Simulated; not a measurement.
## A small benchmark: atomisation enthalpy at 298 K

8 molecules with nitrogen; the atomisation enthalpy at 298 K in kJ/mol, computed less measured. Shapes, held fixed at every level: PBE0-D4/def2-TZVP. Flexible molecules stand in one conformer, not always the lowest. Thermal terms are harmonic and unscaled (PBE0-D4/def2-TZVP); the spin-orbit lowering of the free atoms is taken from their spectra. Programs: an electronic-structure code. Measured values: Active Thermochemical Tables, CRC Handbook of Chemistry and Physics.

Levels: A = HF/def2-TZVPP; B = wB97M-V/def2-TZVPP; C = CCSD(T)/CBS estimate.

```tsv
molecule	from tabulated heats	A	B	C
N2H (dinitrogen monohydride)	913	-500	+18	-7
C2N2 (bisisocyanide)	1766	-837	+26	-18
C2H3N (acetonitrile)	2486	-765	+6	-11
C3H2N2 (SMILES N#CCC#N)	3266	-1142	+19	-13
C2H8N2 (ethylenediamine)	4141	-1312	+16	-4
C4H9N (pyrrolidine)	5306	-1492	+15	-10
C4H9NO (SMILES CC(=O)N(C)C)	5779	-1699	+19	-12
C4H11N (tert-butylamine)	5859	-1602	+12	-6
```

(1) Which level does best on this set, which worst, and which err to one side?

## Answers

(1) 
```
               level                    kind  mean error  mean absolute error  worst case
       HF/def2-TZVPP            Hartree–Fock     -1168.6               1168.6      C4H9NO
  wB97M-V/def2-TZVPP  range-separated hybrid       +16.4                 16.4        C2N2
CCSD(T)/CBS estimate   coupled cluster or CI       -10.1                 10.1        C2N2
```

On this set CCSD(T)/CBS estimate has the smallest mean absolute error and HF/def2-TZVPP the largest. HF/def2-TZVPP is too low in 8 of 8; wB97M-V/def2-TZVPP is too high in 8 of 8; CCSD(T)/CBS estimate is too low in 8 of 8. For HF/def2-TZVPP the error grows with the size of the molecule. Hartree–Fock lacks correlation and underbinds. Spin contamination: N2H (⟨S²⟩ up to 0.85). Open shells run unrestricted. The CBS estimate extrapolates MP2 from def2-TZVPP and def2-QZVPP and adds CCSD(T) − MP2 in the triple-zeta set or, for some species, extrapolates the CCSD(T) correlation energy itself, cores frozen. The set is small.

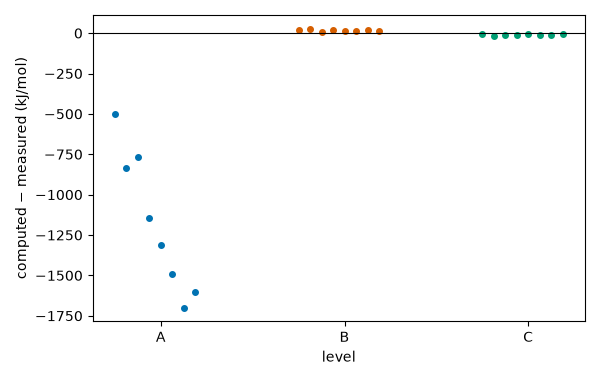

Errors of each level, one point a molecule.

Cost: 24 of the runs behind this (inputs of 3 to 16 atoms) needed 1.4 s to 10 min of wall time each (median 12 s), on 2 to 4 threads of various AMD EPYC, Arm Neoverse and Intel Xeon processors (where recorded), plus one NVIDIA H100 GPU for 3 of the runs. Some hosts and some GPUs were shared, so the times are rough. The program was a development build.
